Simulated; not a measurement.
# Single-point calculation, with input and output: Si2N2H7F (charge −1)

- system: Si2N2H7F, charge −1, multiplicity 2
- method: UHF/def2-mTZVP

The geometry comes from this level: PBE0-D4/def2-TZVP.

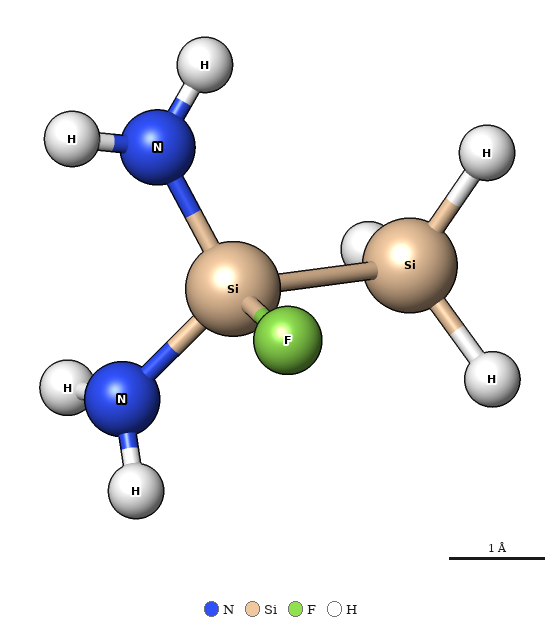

The structure (ball-and-stick view, seen at a tilt). Bond lengths as drawn: F–Si 1.61 Å, H–N 1.01 Å, H–Si 1.49 Å, N–Si 1.70 to 1.71 Å and Si–Si 2.34 Å.

**Input**
```yaml
crystal:
  periodic: [true, true, true]
  atoms:
    - {symbol: N, position_ang: [-1.751764, 0.730632, 0.109001]}
    - {symbol: Si, position_ang: [-0.444445, -0.364611, 0.130263]}
    - {symbol: N, position_ang: [0.094041, -0.453628, 1.737102]}
    - {symbol: F, position_ang: [-1.083569, -1.714934, -0.466855]}
    - {symbol: Si, position_ang: [1.413361, 0.098300, -1.223695]}
    - {symbol: H, position_ang: [-1.654825, 1.655753, 0.492737]}
    - {symbol: H, position_ang: [-2.430915, 0.699089, -0.633206]}
    - {symbol: H, position_ang: [-0.558661, -0.515214, 2.502753]}
    - {symbol: H, position_ang: [0.997644, -0.826363, 1.975377]}
    - {symbol: H, position_ang: [1.885976, 1.491227, -0.988103]}
    - {symbol: H, position_ang: [1.059263, -0.033086, -2.663447]}
    - {symbol: H, position_ang: [2.550693, -0.822368, -0.937927]}
basis:
  gaussian: {orbitals: def2-mTZVP, final_grid: {core_spheres: 5, valence_spheres: 4, degree: 11}}
total_charge: -1
magnetization: {spin_polarized: true, initial_magnetization: 1}
hamiltonian: {xc: {name: HF}}
accuracy: high
```

Launch command:
```bash
dft run in.yaml --threads 4 --pin off --events-out ev --progress --plain --max-ram 10444MiB
```

**What the program printed**
```
Error: YAML parse error: error: line 2 column 3: crystal: missing field `lattice` (a structure is typed as `lattice` and `atoms`, a molecule's as `atoms` in Å alone, or read from a run's directory, `checkpoint`)
 --> <input>:2:3
  |
1 | crystal:
2 |   periodic: [true, true, true]
  |   ^ crystal: missing field `lattice` (a structure is typed as `lattice` and `atoms`, a molecule's as `atoms` in Å alone, or read from a run's directory, `checkpoint`)
3 |   atoms:
4 |     - {symbol: N, position_ang: [-1.751764, 0.730632, 0.109001]}
  |
```

**Outcome**

```tsv
quantity	value
outcome	refused by the program
hardware	4 threads of AMD EPYC, 23 GiB of memory available, shared host
```

**What went wrong**

The input was spoiled on purpose: periodic. The program refused the input: “YAML parse error: error: line 2 column 3: crystal: missing field `lattice` (a structure is typed as `lattice` and `atoms`, a molecule's as `atoms` in Å alone, or read from a run's directory, `checkpoint`) --> <input>:2:3 | 1 | crystal: 2 | periodic: [true, true, true] | ^ crystal: missing field `lattice` (a structure …”

Cost: the run behind this (12 atoms in its input) lasted 0.05 s of wall time on 4 threads of AMD EPYC 7B13. The machine was shared with other jobs. The program was a development build.
